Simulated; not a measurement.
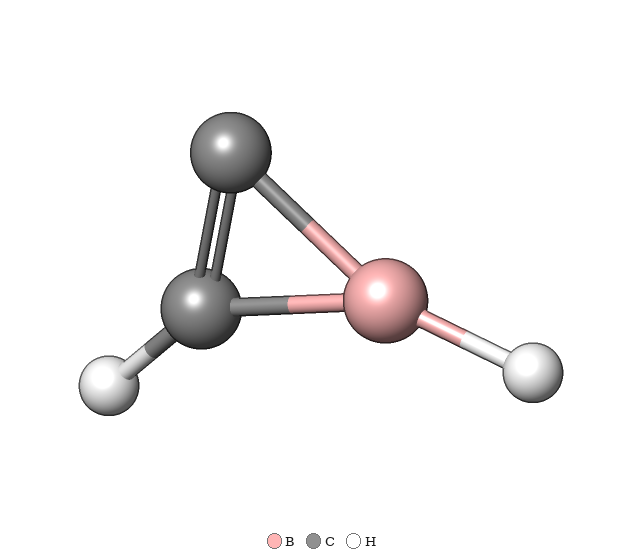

The species is neutral and a spin doublet. The geometry was computed by an optimisation with PBE0-D4/def2-TZVP. No frequency run is at hand to confirm it as a minimum. Level of theory: UKS PBE0-D4/def2-TZVPP.

Predict the main results.

The species is C₂H₂B (`B1[C]=C1`).
- HOMO energy (Kohn–Sham orbital): −6.83 eV
- ⟨S²⟩ of the determinant: 0.755

The PBE0-D4/def2-TZVPP run behind this (5 atoms in its input) needed 1.2 s (wall time) on 2 threads of Arm Neoverse V2. The host was shared, and the program was a development build.
